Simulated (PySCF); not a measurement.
# Atomic calculation for At³⁺

- system: At³⁺, configuration 1s2 2s2 2p6 3s2 3p6 3d10 4s2 4p6 4d10 4f14 5s2 5p6 5d10 6s2 6p2, multiplicity 3.
- method: unrestricted HF, aug-cc-pVTZ-PP with ECP60, scalar-relativistic core potential (PySCF)

**Input**
```python
from pyscf import gto, scf, dft, mp, cc
import basis_set_exchange as bse
txt = bse.get_basis("aug-cc-pVTZ-PP", elements=["At"], fmt="nwchem", header=False)
cut = txt.index("\nECP")
mol = gto.M(atom="At 0 0 0", charge=3, spin=2, symmetry="D2h",
            basis=gto.basis.parse(txt[:cut]),
            ecp={"At": gto.basis.parse_ecp(txt[cut:])})
mf = scf.UHF(mol)
mf.irrep_nelec = {'Ag': (4, 4), 'B1g': (1, 1), 'B2g': (1, 1), 'B3g': (1, 1), 'B1u': (2, 1), 'B2u': (2, 1), 'B3u': (1, 1)}
mf.kernel()
```

The script is an equivalent of what the driver set up; the driver started from orbitals of its own, so the log can be shorter than this script's would be, and it computed the properties (radii, ⟨L²⟩, response) afterwards. It held the occupations shell by shell, which the script's counts by irreducible representation don't always enforce.

The run was one of a batch that the task file lists, launched with:
```bash
OMP_NUM_THREADS=1 python <driver script> TASK.json OUT
```

**The program's output (extracts)**
```
damping factor = 0
level_shift factor = 0
DIIS = <class 'pyscf.scf.diis.CDIIS'>
diis_start_cycle = 1
diis_space = 10
diis_damp = 0
SCF conv_tol = 1e-09
SCF conv_tol_grad = None
number electrons alpha = 12  beta = 10
cycle= 1 E= -259.380988313779  delta_E= -0.00253  |g|= 0.0164  |ddm|= 0.0996
cycle= 2 E= -259.381177048977  delta_E= -0.000189  |g|= 0.00475  |ddm|= 0.0244
cycle= 3 E= -259.381195569189  delta_E= -1.85e-05  |g|= 0.000303  |ddm|= 0.0101
cycle= 4 E= -259.381195658749  delta_E= -8.96e-08  |g|= 2.44e-05  |ddm|= 0.000726
cycle= 5 E= -259.381195659047  delta_E= -2.98e-10  |g|= 4.83e-06  |ddm|= 5.29e-05
converged SCF energy = -259.381195659047  <S^2> = 2.0057301  2S+1 = 3.0038176
```

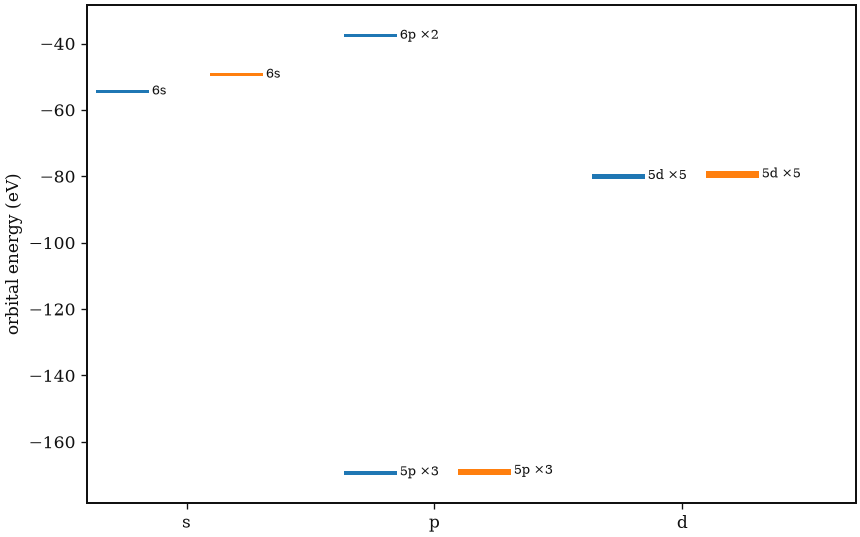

Figure 1. Orbital energies of the mean field, from the top down to −169.3 eV, by angular momentum, α spin at the left of each column and β at the right; ×n counts the orbitals under one label. The highest filled orbital is 6p α at −37.6 eV, the lowest empty one p α at −27.8 eV.

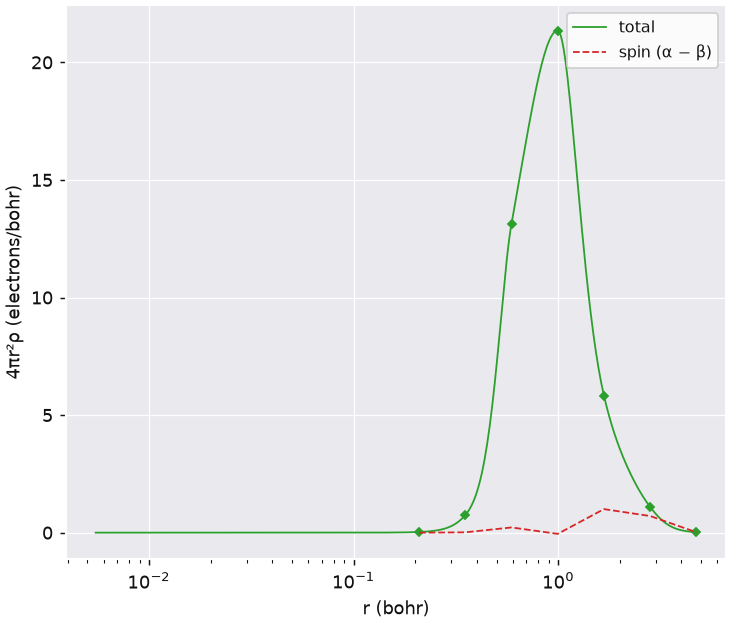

Figure 2. Spherically averaged radial density 4πr²ρ of the mean field (valence electrons alone, under a core potential) and its spin part; markers are the stored points, which are sparse, and the line is a monotone interpolation between them. The largest stored value is 21.4 electrons/bohr at r = 1.0 bohr. Root-mean-square radii of the shells: 5s 0.851, 5p 0.960, 5d 1.19, 6s 1.99, 6p 2.39 bohr.

**Key numbers**

| quantity | value |
| --- | --- |
| outcome | converged |
| total energy (valence electrons, under a core potential) | −259.381196 hartree |
| ⟨S²⟩ | 2.006 |
| ⟨L²⟩ | 2.01 |
| static polarisability | 11.5 bohr³ |
| C₆ of the like pair | 75.0 hartree bohr⁶ |
| SCF iterations | 5 |
| hardware | 1 CPU thread, shared host |
| CPU time | 1.4 s (integrals apart) |
